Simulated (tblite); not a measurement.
**Geometry relaxation, with input and output: C4H12O2SSi2 (part 1 of 4)**

C4H12O2SSi2, computed with GFN2-xTB geometry optimisation, gas phase (tblite 0.8.0).

It belongs to a series of runs on one base structure; here: constitutional isomer.

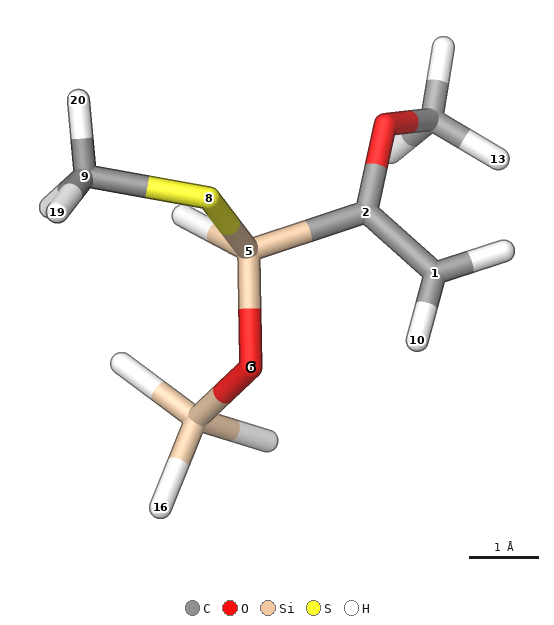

**Figure 1.** The starting structure (stick view, seen at a tilt; atoms are numbered from 1 in the order of the input).

**Input**
```
{"job": {"kind": "relax", "xc": "GFN2-xTB", "basis": "xTB"}, "charge": 0, "multiplicity": 1}
C      1.783100    -0.371000     1.583800
C      1.299100     0.312500     0.513400
O      2.147600     1.069700    -0.281800
C      3.244700     0.400100    -0.872700
Si    -0.517100     0.171200     0.192200
O     -1.074300    -1.197600     1.028700
Si    -1.485200    -2.502100     0.020800
S     -1.529900     1.913300     0.937900
C     -2.990800     2.324100    -0.077800
H      1.081200    -0.944700     2.179000
H      2.831400    -0.290000     1.778300
H      3.864400     1.073100    -1.498400
H      3.850900    -0.081400    -0.049900
H      2.903800    -0.423900    -1.554400
H     -0.767600     0.082800    -1.260200
H     -2.568300    -3.233600     0.735300
H     -0.307600    -3.384200    -0.035000
H     -1.935200    -2.070200    -1.292300
H     -3.870400     2.413300     0.607800
H     -2.738700     3.267600    -0.587400
H     -3.230100     1.488000    -0.758400
```

The first line tells a small driver script what to run in tblite; the rest is the geometry in Å.

Hardware: 1 CPU thread, shared host.

Run as:
```bash
OMP_NUM_THREADS=1 python <driver script> task.json out
```

**Log**
```
step      E/eV     max force
  0    -804.66652    2.461
  1    -804.89475    1.730
  2    -805.03470    0.824
  3    -805.11600    0.813
  4    -805.20629    0.536
  5    -805.24151    0.443
  6    -805.26627    0.494
  7    -805.29284    0.438
  8    -805.31709    0.360
  9    -805.34072    0.412
 10    -805.36626    0.396
 11    -805.39584    0.432
 12    -805.43022    0.411
 13    -805.46237    0.330
 14    -805.48257    0.273
 15    -805.49603    0.250
 16    -805.51005    0.306
 17    -805.52232    0.275
 18    -805.53206    0.227
 19    -805.53910    0.209
 20    -805.54495    0.206
 21    -805.55118    0.188
 22    -805.55762    0.220
 23    -805.56365    0.210
 24    -805.56902    0.149
 25    -805.57374    0.181
 26    -805.57824    0.145
 27    -805.58304    0.147
 28    -805.58831    0.173
 29    -805.59394    0.172
 30    -805.59948    0.165
 31    -805.60416    0.181
 32    -805.61021    0.188
 33    -805.61773    0.191
 34    -805.62599    0.174
 35    -805.63207    0.213
 36    -805.63976    0.179
 37    -805.64803    0.225
 38    -805.65884    0.264
 39    -805.67247    0.299
 40    -805.68479    0.337
 41    -805.68203    0.487
 42    -805.70876    0.244
 43    -805.71835    0.185
 44    -805.72822    0.235
 45    -805.73463    0.222
 46    -805.74369    0.255
 47    -805.75293    0.228
 48    -805.75994    0.276
 49    -805.76715    0.218
 50    -805.77318    0.223
 51    -805.78154    0.186
 52    -805.78674    0.168
 53    -805.79231    0.162
 54    -805.79706    0.156
 55    -805.80126    0.145
 56    -805.80490    0.139
 57    -805.80847    0.195
 58    -805.81158    0.099
 59    -805.81394    0.088
 60    -805.81615    0.096
 61    -805.81786    0.108
 62    -805.82036    0.117
 63    -805.82302    0.105
 64    -805.82629    0.119
 65    -805.82967    0.148
 66    -805.83251    0.145
 67    -805.83444    0.103
 68    -805.83577    0.076
 69    -805.83696    0.078
 70    -805.83813    0.080
 71    -805.83916    0.071
 72    -805.84005    0.062
 73    -805.84094    0.067
 74    -805.84179    0.071
 75    -805.84263    0.071
 76    -805.84342    0.063
 77    -805.84410    0.049
 78    -805.84468    0.048
 79    -805.84518    0.048
 80    -805.84564    0.058
 81    -805.84611    0.053
 82    -805.84663    0.041
 83    -805.84722    0.051
 84    -805.84794    0.060
 85    -805.84895    0.066
 86    -805.85028    0.073
 87    -805.85178    0.078
 88    -805.85326    0.079
 89    -805.85479    0.101
 90    -805.85602    0.106
 91    -805.85742    0.100
 92    -805.85872    0.089
 93    -805.86063    0.083
 94    -805.86165    0.093
 95    -805.86379    0.093
 96    -805.86562    0.107
 97    -805.86725    0.091
 98    -805.86773    0.106
 99    -805.86878    0.066
100    -805.86933    0.052
101    -805.87000    0.047
102    -805.87070    0.052
103    -805.87148    0.058
104    -805.87217    0.042
105    -805.87267    0.042
106    -805.87305    0.055
107    -805.87353    0.062
108    -805.87398    0.051
109    -805.87451    0.049
110    -805.87478    0.046
111    -805.87526    0.051
112    -805.87570    0.045
113    -805.87605    0.037
114    -805.87636    0.038
115    -805.87663    0.040
116    -805.87691    0.067
117    -805.87725    0.045
118    -805.87771    0.044
119    -805.87819    0.041
120    -805.87862    0.042
121    -805.87916    0.050
122    -805.87972    0.053
123    -805.88026    0.054
124    -805.88074    0.046
125    -805.88115    0.047
126    -805.88147    0.038
127    -805.88174    0.034
128    -805.88201    0.042
129    -805.88234    0.048
130    -805.88269    0.037
131    -805.88303    0.043
132    -805.88340    0.049
133    -805.88386    0.055
134    -805.88439    0.056
135    -805.88488    0.057
136    -805.88526    0.045
137    -805.88557    0.041
138    -805.88589    0.041
139    -805.88623    0.035
140    -805.88656    0.047
141    -805.88686    0.044
142    -805.88717    0.039
143    -805.88752    0.040
144    -805.88786    0.039
145    -805.88808    0.026
146    -805.88819    0.019
147    -805.88824    0.017
148    -805.88830    0.018
149    -805.88836    0.018
150    -805.88841    0.014
151    -805.88843    0.010
```

**Trajectory as extended XYZ (Å, eV, eV/Å), 39 of the 152 frames kept, from step=0 to step=151**
```
21
Properties=species:S:1:pos:R:3:forces:R:3 step=0 energy=-804.66652
C     1.7831   -0.3710    1.5838   -0.8670   0.8000  -1.3600
C     1.2991    0.3125    0.5134    1.4880  -0.9740   1.5100
O     2.1476    1.0697   -0.2818   -0.4170   0.2440  -0.6740
C     3.2447    0.4001   -0.8727    0.3240  -1.1220   0.3870
Si   -0.5171    0.1712    0.1922   -1.0940  -0.2930   0.1440
O    -1.0743   -1.1976    1.0287    0.0210   0.1720  -2.4550
Si   -1.4852   -2.5021    0.0208   -0.0700  -0.2360   1.5850
S    -1.5299    1.9133    0.9379    0.2520  -0.0070   0.4110
C    -2.9908    2.3241   -0.0778   -0.7210  -0.4670   0.0090
H     1.0812   -0.9447    2.1790    0.6100   0.1950  -0.0400
H     2.8314   -0.2900    1.7783    0.1600  -0.3510   0.5170
H     3.8644    1.0731   -1.4984   -0.5380  -0.0460   0.7490
H     3.8509   -0.0814   -0.0499   -0.1500   0.4800  -0.9610
H     2.9038   -0.4239   -1.5544    0.0430   0.4690   0.4650
H    -0.7676    0.0828   -1.2602   -0.0190   0.0880   0.3130
H    -2.5683   -3.2336    0.7353    0.3420   0.4650  -0.1710
H    -0.3076   -3.3842   -0.0350   -0.0870   0.2850  -0.0970
H    -1.9352   -2.0702   -1.2923   -0.0040   0.0240  -0.0520
H    -3.8704    2.4133    0.6078    0.8490   0.2480  -0.5270
H    -2.7387    3.2676   -0.5874   -0.4510  -0.5850   0.1470
H    -3.2301    1.4880   -0.7584    0.3280   0.6110   0.1010
21
Properties=species:S:1:pos:R:3:forces:R:3 step=4 energy=-805.20629
C     1.8001   -0.3583    1.5672   -0.0590   0.1050  -0.1630
C     1.3154    0.3043    0.5212    0.1550  -0.1420   0.2980
O     2.1121    1.0492   -0.3338   -0.3680  -0.0130  -0.0040
C     3.2304    0.3723   -0.8585   -0.0560  -0.1160   0.0960
Si   -0.5373    0.2031    0.1824    0.2560   0.3740  -0.1340
O    -1.0837   -1.1787    0.8457   -0.0820   0.1990   0.0450
Si   -1.4934   -2.5406    0.0676   -0.0550  -0.1250  -0.5180
S    -1.5238    1.9170    0.9758   -0.0830   0.1120   0.1900
C    -2.9894    2.2958   -0.0688    0.0800  -0.1370   0.1130
H     1.1332   -0.9298    2.1816    0.0360   0.0030   0.1120
H     2.8377   -0.3329    1.8338    0.2140  -0.1330   0.1070
H     3.8177    1.0760   -1.4281    0.0410   0.3870  -0.1110
H     3.8690   -0.0629   -0.0925    0.0400  -0.0400   0.1520
H     2.8966   -0.4161   -1.5311   -0.0400  -0.2640  -0.1290
H    -0.7737    0.0968   -1.2383   -0.0830   0.2060  -0.3210
H    -2.5670   -3.2011    0.7501   -0.3200  -0.0280   0.4000
H    -0.3077   -3.3600   -0.0411    0.2710  -0.1440   0.0080
H    -1.9257   -2.0874   -1.2600   -0.0540  -0.2160  -0.0260
H    -3.8326    2.4401    0.5929   -0.0650  -0.0440   0.1260
H    -2.7818    3.2200   -0.5813    0.0770   0.2060  -0.1860
H    -3.2051    1.5102   -0.7759    0.0930  -0.1910  -0.0570
21
Properties=species:S:1:pos:R:3:forces:R:3 step=8 energy=-805.31709
C     1.8270   -0.3623    1.5799    0.0880  -0.1000   0.1830
C     1.3244    0.2983    0.5484   -0.1240   0.0420  -0.0800
O     2.0642    1.0207   -0.3622    0.2150  -0.1730   0.0230
C     3.2188    0.3660   -0.8593    0.0090   0.0940  -0.0870
Si   -0.5188    0.2578    0.1540   -0.1720  -0.1800  -0.0230
O    -1.1055   -1.1469    0.7595   -0.0630  -0.0640  -0.1610
Si   -1.5030   -2.5704    0.0439    0.0110   0.1070   0.1910
S    -1.5349    1.9360    1.0215   -0.0040  -0.0660  -0.1110
C    -2.9790    2.2852   -0.0636    0.0060   0.1080  -0.0410
H     1.1585   -0.9208    2.2038   -0.0500   0.0010   0.1450
H     2.8672   -0.3739    1.8648    0.0150  -0.0390  -0.1290
H     3.7874    1.1227   -1.4079   -0.1460  -0.1500  -0.0120
H     3.8693   -0.0567   -0.0831   -0.2190   0.1360  -0.0380
H     2.8980   -0.4455   -1.5337    0.2090   0.1540   0.0660
H    -0.7861    0.1524   -1.2806    0.0800   0.3180   0.0420
H    -2.5990   -3.1776    0.8159    0.2850   0.2160  -0.0430
H    -0.2708   -3.3709   -0.0401   -0.2020   0.0770   0.0570
H    -1.9422   -2.1351   -1.2791   -0.1010  -0.2550  -0.1570
H    -3.8248    2.4353    0.6029    0.0080  -0.1120  -0.1040
H    -2.7859    3.2144   -0.5988    0.0600  -0.1080   0.0520
H    -3.1738    1.4882   -0.7773    0.0940  -0.0090   0.2260
21
Properties=species:S:1:pos:R:3:forces:R:3 step=12 energy=-805.43022
C     1.8510   -0.3825    1.6188   -0.2540   0.0720  -0.2460
C     1.3202    0.2738    0.5865   -0.0390  -0.2120  -0.0360
O     2.0297    0.9582   -0.3784   -0.3240   0.1550   0.0330
C     3.2074    0.3729   -0.8698   -0.0850  -0.0280   0.1680
Si   -0.5252    0.2894    0.1168    0.2190   0.1180   0.1160
O    -1.1531   -1.1162    0.6368   -0.0380   0.0670   0.0380
Si   -1.5167   -2.5792    0.0279   -0.0770   0.0200  -0.4030
S    -1.5431    1.9402    1.0476    0.1950  -0.0450   0.0300
C    -2.9617    2.2872   -0.0573    0.0910  -0.2140   0.1260
H     1.1789   -0.9045    2.2778    0.0980   0.0790   0.0640
H     2.9075   -0.4345    1.8560   -0.2170   0.0130  -0.1350
H     3.7256    1.1567   -1.4093    0.1480   0.0300  -0.0960
H     3.8207   -0.0140   -0.0655    0.3290   0.0040   0.1310
H     2.9604   -0.4547   -1.5384    0.0030  -0.0690  -0.1640
H    -0.7751    0.3261   -1.3303    0.1540   0.1530   0.2060
H    -2.5645   -3.0895    0.8982    0.0290   0.0060   0.0430
H    -0.2805   -3.3683   -0.0189   -0.1240   0.0420   0.0440
H    -1.9940   -2.2839   -1.3450    0.0420  -0.2500   0.2460
H    -3.8235    2.3972    0.5884   -0.0920   0.1300  -0.0290
H    -2.7644    3.1956   -0.6148   -0.0170   0.0030   0.0240
H    -3.1083    1.4467   -0.7183   -0.0420  -0.0760  -0.1610
21
Properties=species:S:1:pos:R:3:forces:R:3 step=16 energy=-805.51005
C     1.8421   -0.4029    1.6270    0.0110  -0.0960   0.0290
C     1.2978    0.2284    0.5966   -0.0110   0.1290  -0.1060
O     1.9616    0.9008   -0.4038    0.2360  -0.1680  -0.0990
C     3.1884    0.3792   -0.8585    0.1680   0.0260  -0.0760
Si   -0.5107    0.3336    0.1049   -0.1720   0.0600   0.0550
O    -1.2112   -1.0746    0.4856   -0.0830   0.0240  -0.0200
Si   -1.5472   -2.5814   -0.0176    0.0250  -0.0550   0.2000
S    -1.5162    1.9437    1.0875   -0.1150   0.1410   0.0710
C    -2.9322    2.2514   -0.0359   -0.0230  -0.0120  -0.0430
H     1.2163   -0.8713    2.3622   -0.1390   0.0140  -0.0310
H     2.9004   -0.4916    1.8193    0.0030   0.0690  -0.1330
H     3.6800    1.1825   -1.4082    0.0320  -0.0010   0.0700
H     3.8287    0.0413   -0.0402    0.0030   0.0870  -0.0790
H     3.0216   -0.4591   -1.5526   -0.0460   0.0520   0.1640
H    -0.7248    0.5305   -1.3271    0.1660   0.0280   0.0490
H    -2.5178   -2.9962    0.9804   -0.0980  -0.0900  -0.0050
H    -0.3111   -3.3568    0.0099    0.0520  -0.0310   0.0000
H    -2.0460   -2.4805   -1.3798   -0.1150  -0.0390  -0.1360
H    -3.8266    2.3861    0.5654    0.0890  -0.0350   0.0500
H    -2.7503    3.1558   -0.6142    0.0790  -0.1090   0.0740
H    -3.0518    1.3980   -0.6920   -0.0620   0.0060  -0.0350
21
Properties=species:S:1:pos:R:3:forces:R:3 step=20 energy=-805.54495
C     1.8248   -0.4168    1.6143    0.0110   0.0840  -0.0520
C     1.2907    0.2272    0.5837   -0.0030  -0.0090   0.0300
O     1.9677    0.8698   -0.4249   -0.0800   0.1060   0.0380
C     3.2118    0.3819   -0.8598   -0.0300  -0.0060   0.0320
Si   -0.5272    0.3586    0.1225    0.0270  -0.0350   0.0000
O    -1.2464   -1.0577    0.4475   -0.0660   0.0030  -0.0780
Si   -1.5589   -2.5884   -0.0140   -0.0510   0.0010  -0.0340
S    -1.5244    1.9677    1.1137   -0.0640  -0.0830   0.0210
C    -2.9277    2.2301   -0.0318   -0.0150   0.0470   0.0200
H     1.2009   -0.8544    2.3739   -0.0220   0.0450  -0.1410
H     2.8883   -0.4924    1.7751    0.0110  -0.0670  -0.0050
H     3.6876    1.1942   -1.4042    0.0370   0.0280  -0.0430
H     3.8536    0.0706   -0.0388    0.0820  -0.0150   0.0450
H     3.0347   -0.4600   -1.5354    0.1660  -0.1110  -0.0230
H    -0.6697    0.5948   -1.3090    0.0430   0.0240  -0.0120
H    -2.5255   -2.9941    0.9993   -0.0210  -0.0520  -0.0630
H    -0.3129   -3.3584    0.0197   -0.0330   0.0560   0.0150
H    -2.0777   -2.5480   -1.3932    0.0200  -0.0080   0.2050
H    -3.8163    2.3800    0.5697   -0.0420  -0.0560   0.0330
H    -2.7290    3.1294   -0.6023    0.0310   0.0530  -0.0790
H    -3.0532    1.3830   -0.6969    0.0000  -0.0070   0.0930
21
Properties=species:S:1:pos:R:3:forces:R:3 step=24 energy=-805.56902
C     1.8245   -0.4145    1.6025    0.0070  -0.0280  -0.0030
C     1.2818    0.2255    0.5777    0.0510   0.0530  -0.0890
O     1.9542    0.8468   -0.4452    0.1140  -0.0600  -0.0750
C     3.2226    0.3852   -0.8547    0.0660   0.0090   0.0010
Si   -0.5376    0.3806    0.1230    0.0670  -0.0230  -0.0820
O    -1.3042   -1.0322    0.3476    0.0240   0.0690  -0.0260
Si   -1.5820   -2.5973   -0.0123    0.0280   0.0830   0.0930
S    -1.5469    1.9617    1.1507    0.0460  -0.1280   0.0390
C    -2.9225    2.2234   -0.0210   -0.0260  -0.0120   0.0140
H     1.1909   -0.8257    2.3652    0.0000  -0.0340  -0.0110
H     2.8886   -0.5288    1.7404   -0.0530  -0.0250   0.0250
H     3.6807    1.2103   -1.4028   -0.0320  -0.0800  -0.0250
H     3.8799    0.1070   -0.0288   -0.0790   0.0620   0.0450
H     3.1036   -0.4824   -1.5193    0.0460   0.0840   0.0720
H    -0.6102    0.6950   -1.3007   -0.0290  -0.0130   0.0140
H    -2.5305   -2.9840    1.0187   -0.0660  -0.0530   0.0380
H    -0.3263   -3.3396    0.0379    0.0670   0.0170   0.0490
H    -2.1141   -2.6425   -1.3675   -0.0920   0.0160  -0.0940
H    -3.8171    2.3591    0.5750   -0.0580   0.1040  -0.0430
H    -2.7061    3.1088   -0.6123   -0.0720  -0.0140   0.0490
H    -3.0379    1.3607   -0.6655   -0.0100  -0.0280   0.0100
21
Properties=species:S:1:pos:R:3:forces:R:3 step=28 energy=-805.58831
C     1.8209   -0.4151    1.5832   -0.0220  -0.0520  -0.0380
C     1.2915    0.2312    0.5546    0.0080  -0.0970   0.0170
O     1.9641    0.8235   -0.4798   -0.0740   0.0150  -0.0310
C     3.2486    0.3889   -0.8473    0.0470   0.0090  -0.0080
Si   -0.5270    0.3941    0.1056   -0.0200   0.0520  -0.0070
O    -1.3426   -0.9992    0.2634    0.0650  -0.0710   0.0250
Si   -1.5990   -2.5883    0.0024   -0.0420  -0.0740  -0.1020
S    -1.5615    1.9213    1.1862   -0.1040   0.0350  -0.0370
C    -2.9253    2.2122   -0.0040   -0.0040  -0.0620   0.0460
H     1.1802   -0.8112    2.3473   -0.0340  -0.0190   0.0050
H     2.8780   -0.5652    1.7216    0.0370   0.0020   0.0260
H     3.6782    1.2086   -1.4147    0.1430   0.0710  -0.0660
H     3.8892    0.1515   -0.0010    0.0320   0.0760   0.1050
H     3.1737   -0.4908   -1.4921    0.0050  -0.1150  -0.0120
H    -0.5721    0.7660   -1.2972   -0.0580   0.0070  -0.1390
H    -2.5502   -2.9917    1.0365    0.0710   0.0760  -0.0170
H    -0.3243   -3.3122    0.0670   -0.0620   0.1080   0.0540
H    -2.1605   -2.7057   -1.3496    0.0170   0.0440   0.0920
H    -3.8324    2.3705    0.5694    0.0230   0.0310   0.0100
H    -2.7053    3.0898   -0.6065    0.0430  -0.0460   0.0810
H    -3.0332    1.3388   -0.6359   -0.0700   0.0090  -0.0040
```

Time and hardware: the GFN2-xTB geometry optimisation behind this (21 atoms in its input) took 2.9 s on one thread of Arm Neoverse N1, with a peak memory of 0.18 GiB. The machine was shared, so the time is rough.
